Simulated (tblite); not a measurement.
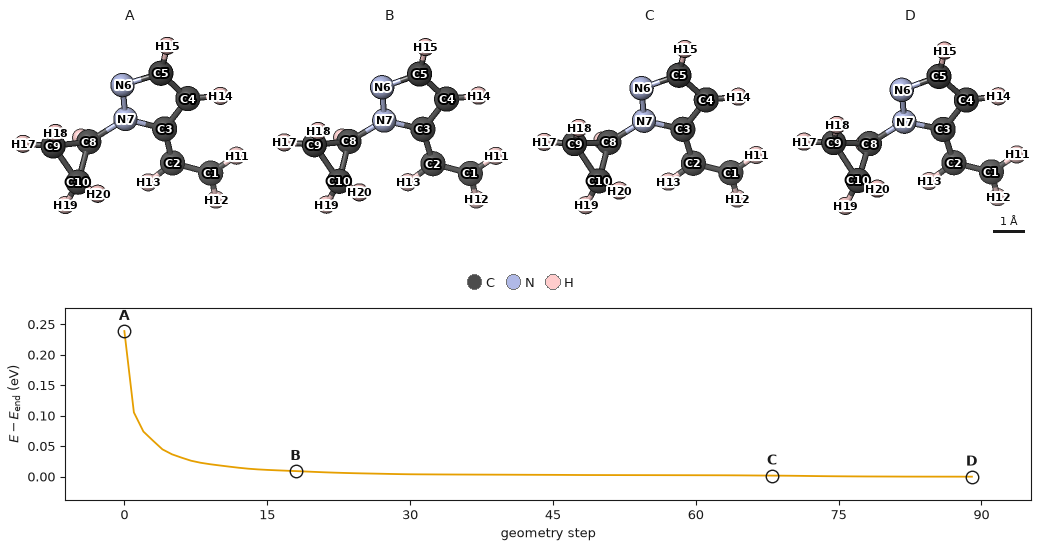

Frames of a relaxation of C$_{8}$H$_{10}$N$_{2}$, marked on the history of the run. Style: ball-and-stick. Shown at a tilt.

All numbers below come from GFN2-xTB geometry optimisation, gas phase (tblite 0.8.0). 

Describe the path.

An H atom moves most after the best rigid fit: 0.31 Å. Largest moves by element: H 0.31 Å, N 0.17 Å, C 0.15 Å. Near-neighbour distances that change, for instance: C–N 1.480 → 1.421 Å, C–C 1.408 → 1.441 Å, C–N 1.392 → 1.362 Å, C–C 1.354 → 1.329 Å. Bond angles that change, for instance: C–C–H 120.8° → 115.6°, N–C–C 122.5° → 118.0°, N–C–C 122.8° → 118.6°. Over 89 geometry steps the energy falls by 0.239 eV. From step 0 to 18: an H atom moves most (0.11 Å), energy −0.230 eV. From step 18 to 68: H atoms move most (0.12 Å), energy −0.007 eV. From step 68 to 89: an H atom moves most (0.16 Å), energy −0.002 eV.

The GFN2-xTB geometry optimisation behind this (20 atoms in its input) took 0.65 s of wall time on one thread of Arm Neoverse V1, with a peak memory of 0.18 GiB. The host was shared, so the time is rough.
